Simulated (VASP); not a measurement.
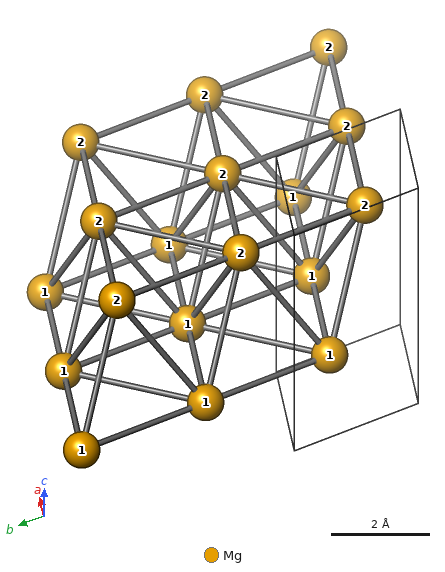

Starting structure of solid Mg (a generated structure, set up in P6_3/mmc). The picture is a ball-and-stick view of the cell of the calculation, repeated 3 × 3 × 1 with one cell outlined, seen from a free direction.

The run lets cell and atoms move.

The calculation used Kohn-Sham DFT of a periodic cell, PBEsol with D4, VASP PAW PBE potentials, recommended (VASP 6.6.1).

The input:
```
PREC = Accurate
ENCUT = 600
EDIFF = 1E-6
ISMEAR = 1
SIGMA = 0.1
LREAL = False
LASPH = True
NELM = 120
ALGO = Normal
ISIF = 3
LWAVE = False
LCHARG = False
GGA = PS
IVDW = 13
IBRION = 2
NSW = 60
EDIFFG = -0.005
```

Launched with:
```bash
cat potpaw_PBE.64/Mg/POTCAR > POTCAR
mpirun -np 1 vasp_std > vasp.out
```

The structure:
```
CELL_PARAMETERS angstrom
3.18000 0.00000 0.00000
-1.59000 2.75396 0.00000
0.00000 0.00000 5.16000
ATOMIC_POSITIONS crystal
Mg 0.33333 0.66667 0.25000
Mg 0.66667 0.33333 0.75000
```

> Predict the outcome.

The energy falls by 0.6 meV per atom in 6 geometry steps. All forces vanish by symmetry, so only the cell relaxes. Pressure: −0.50 GPa at the start and 0.02 GPa at the end. The atoms keep their places relative to the cell (all moves are under 0.005 Å). The drawn cell changes as follows: a = b 3.180 → 3.174 Å (−0.2 %), c 5.160 → 5.107 Å (−1.0 %); the volume changes by −1.4 %. Among the contacts that change: Mg1–Mg2 3.167 → 3.143 Å, Mg1–Mg1 3.180 → 3.174 Å. The space group stays P6_3/mmc (No. 194). It ran on 1 thread of Intel(R) Xeon(R) 6975P-C (Granite Rapids), with other jobs on the host.

History of the run:

| step | E − E(0), meV/atom | pressure, GPa | volume, Å³/atom |
| --- | --- | --- | --- |
| 0 | 0.00 | -0.50 | 22.595 |
| 1 | -0.53 | -0.12 | 22.366 |
| 2 | -0.58 | 0.04 | 22.273 |
| 3 | -0.58 | 0.05 | 22.267 |
| 4 | -0.62 | 0.04 | 22.273 |
| 5 | -0.64 | 0.02 | 22.285 |
| 6 | -0.64 | 0.02 | 22.282 |

The end point in the same view:

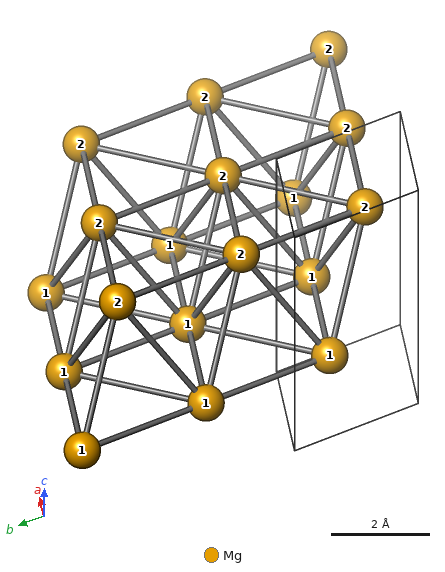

Cost: the PBEsol+D4 cell relaxation behind this (2 atoms in its input) took 49 s (wall time) on one MPI rank of Intel Xeon 6975P-C (Granite Rapids). The machine was shared with other jobs, which can slow a run.
